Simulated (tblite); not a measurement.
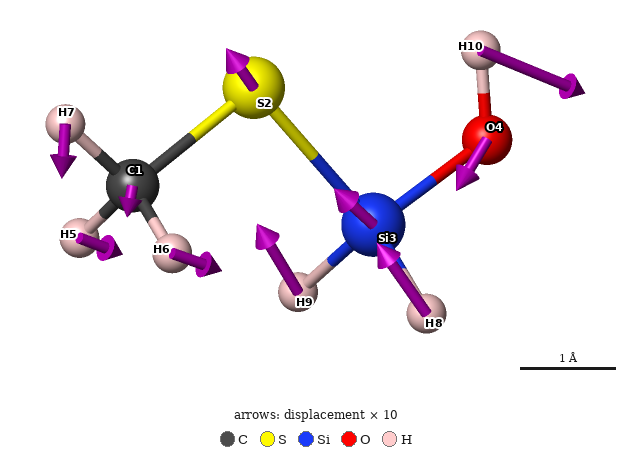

A relaxation of CH6OSSi. The starting structure is drawn; purple arrows show the displacements, 10 times their true length. The two geometries are superimposed by the best rigid fit.

The picture is a ball-and-stick view, seen at a tilt.

The calculation used tblite 0.8.0, GFN2-xTB geometry optimisation, gas phase. 

> Describe the change and its energy.

The largest move after the best rigid fit is that of H10, 0.14 Å. Largest moves by element: H 0.14 Å, O 0.07 Å, Si 0.06 Å, S 0.06 Å, C 0.03 Å. Among the contacts that change: Si3–O4 1.650 → 1.615 Å, Si3–H8 1.481 → 1.456 Å, C1–H7 1.104 → 1.085 Å, C1–S2 1.797 → 1.816 Å. Among the angles between lasting bonds that change: Si3–O4–H10 114.4° → 121.8°, C1–S2–Si3 102.7° → 99.8°, S2–Si3–O4 104.9° → 107.6°. Over 34 geometry steps the energy falls by 1.55 kcal/mol. The run took 0.11 s on 1 thread of Intel(R) Xeon(R) 6975P-C (shared host).
